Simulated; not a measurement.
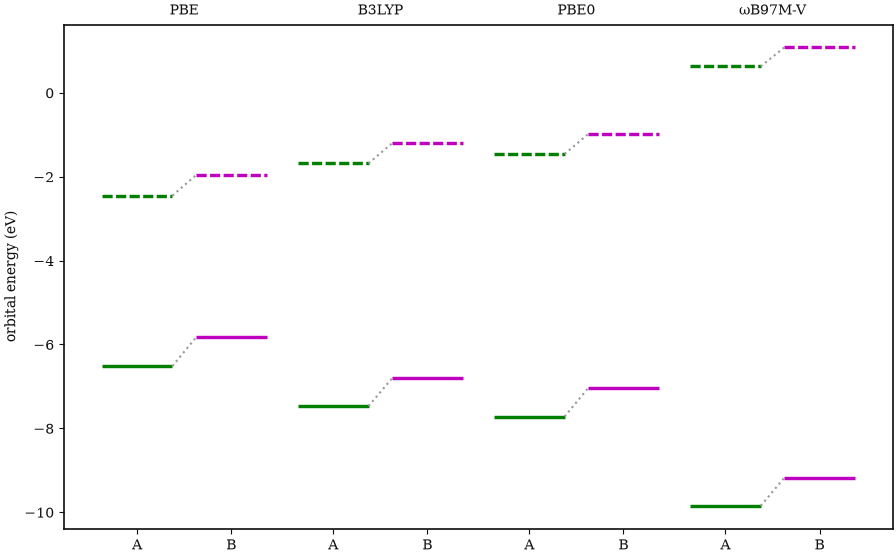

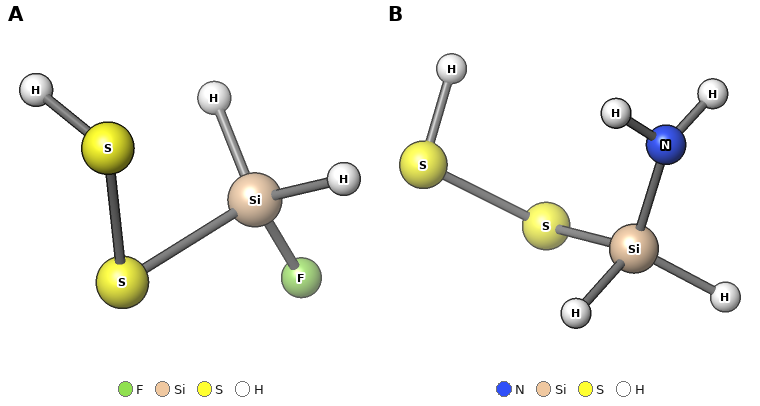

One change: A, SiH₃S₂F (SMILES F[SiH2]SS), becomes B, SiNH₅S₂ (SMILES N[SiH2]SS). F on Si is replaced by NH₂. HOMO (solid) and LUMO (dashed) computed in def2-TZVPP at PBE0-D4/def2-TZVP geometries, both minima by their frequencies, gas phase. Empty levels above zero depend strongly on the basis.

What does the change do to HOMO and LUMO?

PBE: the HOMO rises by 0.68 eV, the LUMO rises by 0.49 eV, and the separation goes from 4.06 to 3.87 eV. B3LYP: the HOMO rises by 0.66 eV, the LUMO rises by 0.48 eV, and the separation goes from 5.79 to 5.60 eV. PBE0: the HOMO rises by 0.68 eV, the LUMO rises by 0.47 eV, and the separation goes from 6.26 to 6.05 eV. ωB97M-V: the HOMO rises by 0.67 eV, the LUMO rises by 0.45 eV, and the separation goes from 10.48 to 10.26 eV.

Do the functionals agree on the effect?

They agree on the direction for both levels; the HOMO shift lies between 0.66 and 0.68 eV and the LUMO shift between 0.45 and 0.49 eV, while the separations themselves differ by up to 6.4 eV between functionals.

Caveats: one conformer of each flexible molecule.
